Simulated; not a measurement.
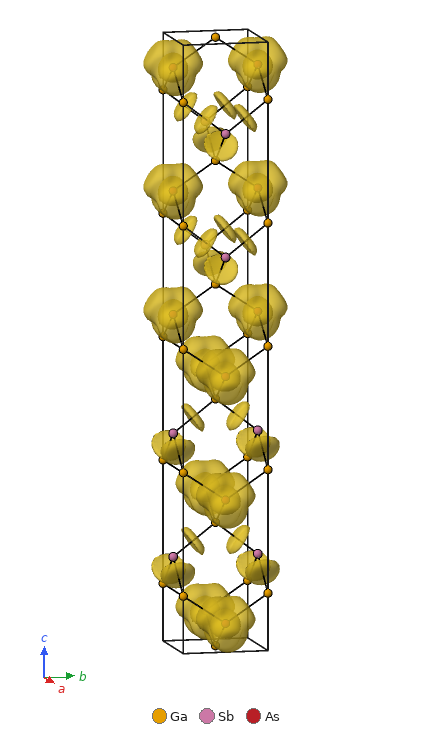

*Ga5Sb2As3. Isosurface of the electron localisation function at 0.6 (yellow), seen slightly off an axis. Core shells and regions of very low density are left out. Sticks mark near contacts.*

Space group I-4m2; a structure generated by program, which may or may not match a known phase.

Theory: DFT PBE, scalar-relativistic, plane waves, PAW.

In a PAW calculation such maps are meaningful between the atoms, not at the nuclei.

```
Ga Sb As
1.0
     4.19781    0.00000    0.00000
     0.00000    4.19781    0.00000
     0.00000    0.00000   29.68838
Ga Sb As
10 4 6
Direct
  0.50000 0.50000 0.20270
  0.00000 0.00000 0.70270
  0.00000 0.00000 0.29730
  0.50000 0.50000 0.79730
  0.50000 0.50000 0.40568
  0.00000 0.00000 0.90568
  0.50000 0.50000 0.00000
  0.00000 0.00000 0.50000
  0.00000 0.00000 0.09432
  0.50000 0.50000 0.59432
  0.50000 0.00000 0.35148
  0.00000 0.50000 0.85148
  0.50000 0.00000 0.14852
  0.00000 0.50000 0.64852
  0.00000 0.50000 0.45288
  0.50000 0.00000 0.95288
  0.00000 0.50000 0.04712
  0.50000 0.00000 0.54712
  0.00000 0.50000 0.25000
  0.50000 0.00000 0.75000
```

> Identify the bonds, lone pairs and shells in this picture.

At this value the surface marks out 16 regions between bonded Ga–Sb atoms and six regions on As in which the atom's valence shell and bonds are merged, counted in one cell of 20 atoms. Regions shared between cells count once.

Values along some short contacts:
Ga–As (2.52 Å): the ELF peaks at about 0.80 between the atoms. Ga–Sb (2.64 Å): the ELF peaks at about 0.70 between the atoms.

Cost: the PBE single point behind this (10 atoms in its input) needed 9.4 min of wall time on 4 threads of Arm Neoverse V1, with a peak memory of 4.6 GiB. Launch command: `dft run input.yaml --threads 4 --pin off --max-ram 8192MiB --backend cpu --events-out ev --progress --plain --runs-dir out`. The host was shared, so the time is rough. The program was a development build.
